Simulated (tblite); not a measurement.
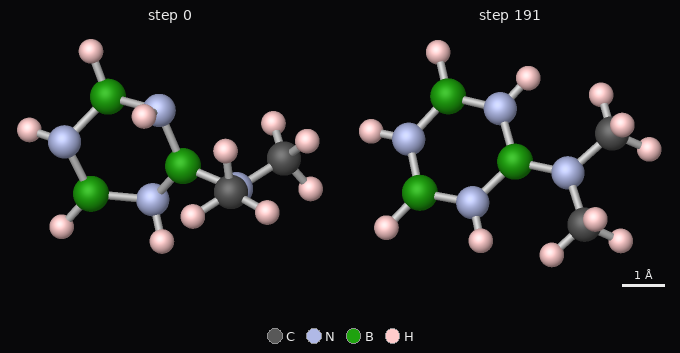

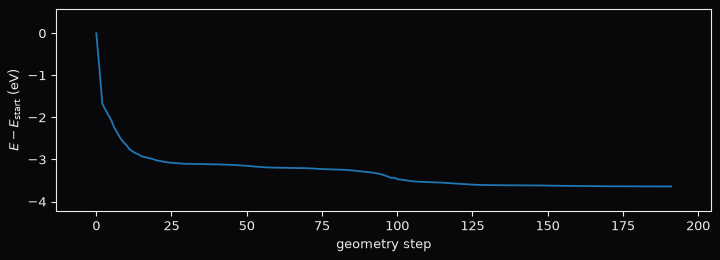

First and last geometry of a relaxation of C₂H₁₁B₃N₄, with the history of the run. A ball-and-stick model, seen at a tilt.

All numbers below come from GFN2-xTB geometry optimisation, gas phase (tblite). 

Q: Read the history and describe the run.

A: It converged. An H atom moves most after the best rigid fit: 2.21 Å. By element the largest moves are H 2.21 Å, N 1.26 Å, C 1.08 Å, B 0.63 Å. Near-neighbour distances that change, for instance: B–N 1.532 → 1.411 Å, B–N 1.537 → 1.436 Å, B–N 1.510 → 1.411 Å, B–N 1.497 → 1.436 Å. Among the angles between lasting bonds that change: C–N–B 107.4° → 124.9°, B–N–B 108.2° → 122.6°, B–N–B 110.2° → 123.7°. After 191 geometry steps the energy has fallen by 3.641 eV. The run took 1.3 s on 1 thread of AMD EPYC 9B14, with other jobs on the host.
